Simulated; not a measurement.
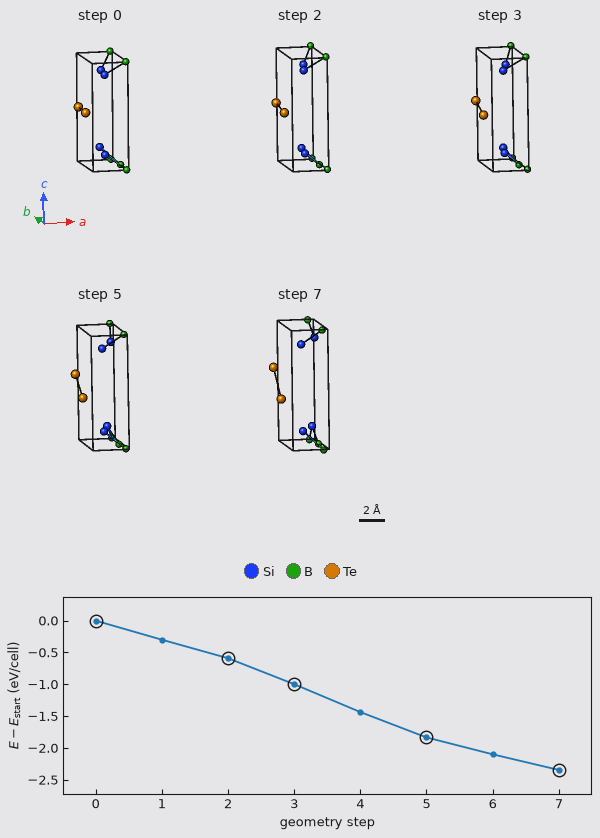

Frames of a relaxation of a crystal of Si2BTe (a generated structure, set up in P1) (coarse preliminary run), marked on the history of the run. Style: ball-and-stick. Shown: the cell of the calculation, slightly off an axis.

All numbers below come from DFT PBE, scalar-relativistic, plane waves, PAW. Set-up: plane-wave cutoff 420 eV; k-point mesh 8 × 4 × 4; occupations gaussian; smearing width 0.2 eV; no spin polarisation; cell and atoms relaxed; force threshold 0.025 eV/Å; at most 60 steps.

What happens along the run?

Answer. The run was cut off at its time limit before the relaxation converged, so the last structure is only a point on the way. The atom that moves furthest relative to the cell is a Te atom (1.19 Å along [−3 0 2]). Largest moves by element: Te 1.19 Å, Si 1.05 Å, B 0.45 Å. The volume changes by +0.8 %, with a 2.961 → 3.015 Å (+1.8 %), b 5.711 → 5.100 Å (−10.7 %), c 8.797 → 9.755 Å (+10.9 %), α 87.9° → 86.9°, β 89.5° → 90.0°, γ 88.8° → 89.5°. Some distances before and after: B–Si 2.631 → 3.776 Å, Si–Si 3.901 → 2.772 Å, B–Si 2.522 → 3.563 Å, Si–Si 3.940 → 2.966 Å. New bonds form: Si–Te (3.57 → 2.69 Å), Si–Te (3.61 → 2.73 Å). Bond angles that change, for instance: Te–Te–Te 177.3° → 98.9°, Si–B–Si 168.9° → 128.5°, Si–B–Si 174.3° → 139.7°. The space group stays P1 (No. 1). Over 7 geometry steps the energy falls by 2.345 eV per cell of the calculation. The largest force component goes from 1.3 to 0.68 eV/Å. The pressure goes from 0.97 to 0.62 GPa. Cost: 5.1 min on 1 thread of Arm Neoverse V2 (shared host), peak memory 0.55 GiB. From step 0 to 2: a Te atom moves most (0.32 Å), volume +4.6 %, energy −0.590 eV per cell of the calculation. From step 2 to 3: a Te atom moves most (0.20 Å), volume −0.2 %, energy −0.408 eV per cell of the calculation. From step 3 to 5: Te atoms move most (0.39 Å), volume −2.4 %, energy −0.836 eV per cell of the calculation. From step 5 to 7: a Te atom moves most (0.41 Å), volume −1.1 %, energy −0.511 eV per cell of the calculation.
